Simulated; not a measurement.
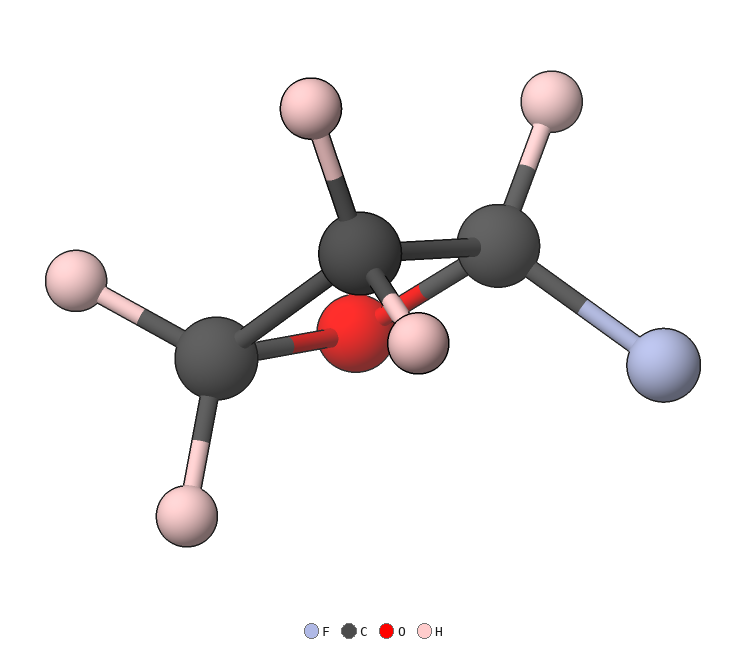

The structure as it stands in the input.

Input file:

```yaml
crystal:
  periodic: [false, false, false]
  atoms:
    - {symbol: F, position_ang: [-1.996711, -0.435797, -0.413511]}
    - {symbol: C, position_ang: [-0.986617, 0.208215, 0.253697]}
    - {symbol: C, position_ang: [0.242404, 0.459259, -0.609931]}
    - {symbol: C, position_ang: [0.906637, -0.565269, 0.312823]}
    - {symbol: O, position_ang: [-0.298637, -0.667560, 1.098276]}
    - {symbol: H, position_ang: [-1.453480, 1.038283, 0.792181]}
    - {symbol: H, position_ang: [0.112814, 0.162012, -1.648619]}
    - {symbol: H, position_ang: [0.643455, 1.469705, -0.554567]}
    - {symbol: H, position_ang: [1.739952, -0.197708, 0.914871]}
    - {symbol: H, position_ang: [1.173382, -1.522239, -0.142321]}
basis:
  gaussian: {orbitals: "6-31G*"}
magnetization: {spin_polarized: true, initial_magnetization: 0}
hamiltonian: {xc: {name: r2SCAN}}
md: {timestep: 0.5 fs, n_steps: 30, ensemble: nvt_langevin, temperature: 700, initial_velocities: maxwell_boltzmann, friction: 0.01, seed: 274}
```

Command:

```sh
dft run in.yaml --threads 4 --pin off --events-out ev --progress --plain --max-ram 10444MiB
```

Output (its end):

```
mean field -7950.67942688 eV, -292.1820797738 hartree, gradient 8.6e-6 eV, S^2 0.000000; 1 other end points of the search recorded, 0 dependent functions left out
the calculation of the forces begins
reference -7950.67943282 eV, -292.1820799920 hartree; 20, 20 occupied and 65, 65 virtual orbitals, 980 factors
md step    30: t =    15.00 fs  T =   559.6 K  F+E_penalty+E_count = -7950.67942688 eV  E_kin = 0.723382 eV  (52 SCF iters)
Total energy: -7950.67943282 eV, -292.1820799920 hartree
Atom 0 at    -1.953500    -0.401121    -0.406587 Å, force    -0.495071     0.275258    -0.167616 eV/Å
Atom 1 at    -0.957936     0.299079     0.245369 Å, force    -1.440769     0.777888     0.400950 eV/Å
Atom 2 at     0.265769     0.406186    -0.641038 Å, force     0.229078     1.373942    -0.652055 eV/Å
Atom 3 at     0.790523    -0.707063     0.277651 Å, force     0.308113     1.791994     1.203497 eV/Å
Atom 4 at    -0.382060    -0.591541     1.189065 Å, force     0.811922     0.893092    -1.164994 eV/Å
Atom 5 at    -1.421847     1.260999     0.689238 Å, force     0.559300    -1.450740    -0.423839 eV/Å
Atom 6 at     0.148136     0.381869    -1.760181 Å, force    -0.217315    -0.826527     1.039107 eV/Å
Atom 7 at     0.791269     1.390394    -0.499622 Å, force    -0.177789    -0.862262     0.318305 eV/Å
Atom 8 at     1.668684    -0.304449     0.798197 Å, force     0.197444    -0.707577     0.101320 eV/Å
Atom 9 at     0.901471    -1.701733    -0.055325 Å, force     0.225087    -1.265068    -0.654676 eV/Å
Dipole moment:     0.438559     0.276576    -0.230187 e Å
```

The calculation finished and met its thresholds.

The run behind this (10 atoms in its input) needed 81 s on 4 threads of Arm Neoverse V1. The host was shared, so the time is rough. The program was a development build.
